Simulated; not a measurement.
# Band gap of WSi2N4/WSi2N4 (MoSi2N4 type bilayer) from density functionals to GW, part 2 of 2

Wanted: a ladder of band gaps for WSi2N4/WSi2N4 (MoSi2N4 type bilayer), from density functionals to G0W0.

Density functionals, hybrids and G0W0, plane waves, PAW. Known limits of the many-body steps: finite bands, screening cutoff and k mesh; no spin-orbit coupling in G0W0.

So far. Step 3 (PBEsol+SOC on the 9×9×1 mesh): Over mesh and listed points the gap is 1.820 eV, from k = Γ to k = (0.333, 0.333, 0.000). The least direct gap found is 1.999 eV, at k = (0.333, 0.333, 0.000). PBEsol+SOC against PBEsol: 1.820 − 1.834 = −0.014 eV, with the same mesh, set of files (read in its fully relativistic form for the spin-orbit run) and cutoff, and both edges at the same k points.

**5. G0W0@PBEsol, 9×9×1 mesh, 601 empty bands, screening to 75 eV, PAW set soft_1 files**

G0W0 replaces the xc potential by a self-energy built once from the orbitals of the start. Levels are corrected in the window of bands that the input names, at points of the mesh.

This step: G0W0 on PBEsol, plane waves, PAW; PAW set soft_1.

Input file input.yaml:

```yaml
crystal:
  lattice:
    - [2.8834230409, 0.0, 0.0]
    - [-1.4417115205, 2.4971176033, 0.0]
    - [0.0, 0.0, 56.6]
  atoms:
    - { symbol: W, position: [0.0, 0.0, 0.4140451112] }
    - { symbol: "N", position: [0.3333333333, 0.6666666667, 0.435976302] }
    - { symbol: "N", position: [0.3333333333, 0.6666666667, 0.3920936218] }
    - { symbol: Si, position: [0.3333333333, 0.6666666667, 0.4666023862] }
    - { symbol: Si, position: [0.3333333333, 0.6666666667, 0.3614386527] }
    - { symbol: "N", position: [0.6666666667, 0.3333333333, 0.4754239278] }
    - { symbol: "N", position: [0.6666666667, 0.3333333333, 0.3524704008] }
    - { symbol: W, position: [0.6666666667, 0.3333333333, 0.5859537125] }
    - { symbol: "N", position: [0.0, 0.0, 0.6079062639] }
    - { symbol: "N", position: [0.0, 0.0, 0.5640249847] }
    - { symbol: Si, position: [0.0, 0.0, 0.6385613066] }
    - { symbol: Si, position: [0.0, 0.0, 0.5334027474] }
    - { symbol: "N", position: [0.3333333333, 0.6666666667, 0.6475295992] }
    - { symbol: "N", position: [0.3333333333, 0.6666666667, 0.5245443974] }
  periodic: [true, true, false]
kpoints:
  mp_grid: { grid: [9, 9, 1] }
hamiltonian:
  xc: pbesol
  pseudopotentials: { kind: paw, paw: { folder: soft_1 }, xc_functional: pbe }
scf:
  occupations: { method: fixed }
  convergence: { dr2_threshold: 1.0e-10 }
gw:
  n_empty_bands: 601
  ecut_chi: 75.0
  qp_bands: [v4, c4]
  qp_kpoints: band_edges
  screening: { model: contour_deformation }
```

Started as:

```console
$ dft run input.yaml --threads 3 --pin off --max-ram 92160MiB --backend cuda --events-out ev --progress --plain --runs-dir out --devices 1 --max-vram 13GiB
```

Numbers of over 12 decimals in the logs are rounded to 6 here.

What it wrote:

```text
GPUs: using 1 of 1 available (devices: 1).
[...]
GPU FFT provider: cuFFT
GPU libraries: cuBLAS 13.8.2, cuFFT 12.4.0, cuSOLVER 12.3.4
Crystal: 14 atoms, lattice volume = 407.534 Å³
Basis set: ecut = 420 eV, 7965 PW (Γ)
Bands: 56, of which v1, the nominal top of the filled ones, is band 42 counted from 1 (41 counted from 0)
Symmetry: 6 space group operations
[...]
k-points: 12 of 81 (time reversal used)
[...]
0    46     -2.1095   -15.1911    -3.7985   -19.9876  0.7750    -1.0959    -1.1117  root
[...]
11    43     -3.2027   -16.7197    -3.3244   -20.9064  0.7833    -2.3314    -2.3404  root
    11    44     -2.9840   -16.7128    -3.3228   -20.8991  0.7834    -2.1114    -2.1205  root
    11    45     -0.5417   -13.9858    -4.9318   -19.8736  0.7666     0.4365     0.4144  root
    11    46     -0.3105    -8.2723    -4.8237   -14.1387  0.7847     0.7522     0.7321  root
[key lines of the parts left out:]
SCF converged after 16 iterations
Free energy (F): -26044.121386 eV
Fermi energy:    -5.036912 eV
```

Elapsed: 3.8 min, on 1 × NVIDIA H100 80GB HBM3 (shared by 6 runs) with 3 threads of AMD EPYC 7R13 (Zen 3), shared host; peak memory 3.2 GiB; 6.5 min of CPU time.

Numbers from this step:

```yaml
bands_summed: 643
plane_waves_in_the_screening_matrix: 559
g0w0_gap_over_the_corrected_points: 2.653 eV
k_of_the_valence_top: 0, 0, 0
k_of_the_conduction_bottom: 0.3333, 0.3333, 0
starting_gap_on_the_mesh: 1.834 eV
z_at_the_valence_top: 0.7816
z_at_the_conduction_bottom: 0.7833
least_direct_g0w0_gap_over_the_corrected_points: 3.017 eV
```

Over 8 of 12 irreducible mesh points the G0W0 gap is 2.653 eV, from k = Γ to k = (0.333, 0.333, 0.000). The PBEsol gap of this run on the mesh is 1.834 eV. The two states that bound the G0W0 gap lie that far apart at the start, so the correction of the gap is 2.653 − 1.834 = +0.819 eV.

**6. All levels together**

Each gap is the least one over the points named; times are wall times on shared hosts, not benchmarks. A G0W0 time includes the run's own self-consistent start. Runs with listed points see these and the mesh alone, so an edge that moves elsewhere is missed. Rows marked * are further runs, not shown as steps, whose inputs differ from the G0W0 step on the same start in the columns given; solver thresholds can differ too.

| level | mesh | files, cutoff | bands summed, screening | points | gap (eV) | valence top | conduction bottom | least direct gap (eV) | time |
| --- | --- | --- | --- | --- | --- | --- | --- | --- | --- |
| PBEsol | 9×9×1 | soft_1 PAW, 420 eV | - | mesh and path | 1.834 | Γ | (0.333, 0.333, 0.000) | 2.219 | 13 s |
| PBEsol+SOC | 9×9×1 | soft_1 PAW, 420 eV | - | mesh and listed points | 1.820 | Γ | (0.333, 0.333, 0.000) | 1.999 | 11 s |
| HSE06 | 9×9×1 | soft_1 PAW, 420 eV | - | mesh and listed points | 2.443 | Γ | (0.333, 0.333, 0.000) | 2.822 | 1.8 min |
| G0W0@PBEsol* | 9×9×1 | soft_1 PAW, 420 eV | 284, 41 eV | 8 of 12 irreducible mesh points | 2.693 | Γ | (0.333, 0.333, 0.000) | 3.031 | 99 s |
| G0W0@PBEsol | 9×9×1 | soft_1 PAW, 420 eV | 643, 75 eV | 8 of 12 irreducible mesh points | 2.653 | Γ | (0.333, 0.333, 0.000) | 3.017 | 3.8 min |

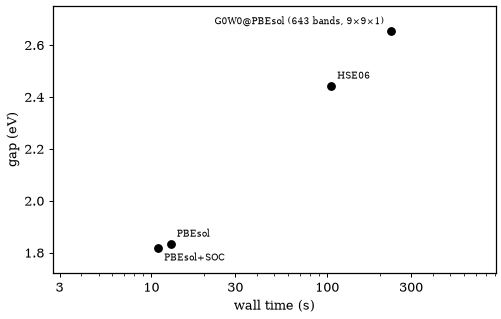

Gap against wall time for the runs shown as steps.

**7. What came out**

```yaml
pbesol_over_mesh_and_path: 1.834 eV
pbesol_soc_over_mesh_and_listed_points: 1.820 eV
hse06_over_mesh_and_listed_points: 2.443 eV
g0w0_pbesol_643_bands_9x9x1_over_8_of_12_irreducible_mesh_points: 2.653 eV
known_limits: finite bands, screening cutoff and k mesh; no spin-orbit coupling in G0W0
```

In words: The rows run from 1.820 eV (PBEsol+SOC) to 2.693 eV (G0W0@PBEsol (284 bands, 9×9×1)). They differ in bands and screening cutoff of G0W0 and the points over which the gap was sought as well as in level, so only pairs that share these are like for like. PBEsol+SOC against PBEsol: 1.820 − 1.834 = −0.014 eV, with the same mesh, set of files (read in its fully relativistic form for the spin-orbit run) and cutoff, and both edges at the same k points. The spin-orbit run sees mesh and listed points alone, so its gap is an upper bound: the coupling can move an edge off these points, the more so as this crystal has no centre of inversion, and the change over the zone, its sign included where it is small, is not known. HSE06 against PBEsol: 2.443 − 1.834 = +0.609 eV, with the same mesh, files and cutoff, and both edges at the same k points. G0W0@PBEsol (643 bands, 9×9×1) moves the gap of its own start on the mesh by 2.653 − 1.834 = +0.819 eV, between the same two levels. Both edges that PBEsol shows over mesh and path lie at k points where levels were corrected. Levels at other points were not corrected, so a lower G0W0 gap elsewhere in the zone is not ruled out. What spin-orbit coupling does to the G0W0 levels was not computed, so no sum with the G0W0 gap is formed. For G0W0@PBEsol: from 284 bands and 41 eV to 643 bands and 75 eV the gap moves by 2.653 − 2.693 = −0.040 eV; bands and screening cutoff rise together, so their parts are not told apart. Two runs can't test a law of convergence, so the limit is not known. The G0W0 runs are scalar-relativistic. No pair of G0W0 runs that differ in the mesh alone is shown (9×9×1 is a supercell whose nearest images lie 26 Å apart), so the error from the mesh is not known here. G0W0 is shown with one set of atomic data (soft_1 PAW), so the error from the files is not known here.

[Paths, hosts, dates, memory and timing lines, banners, echoed tables and standing remarks are left out of the program output.]

[Logs are printed without paths, hosts, clocks, repeated set-up lines and the standing remarks that a program may print on its own settings, such as how far it seeks lower states.]

[Runs of the session that timed out or met a known fault of the program may be left out.]

[Cells called generated may have been cut or substituted from an entry of the Crystallography Open Database or the Materials Project.]

[Hosts, paths, dates, database ids (printed as entryN), source tags and the programs' standing remarks are cut or masked in the printed files.]
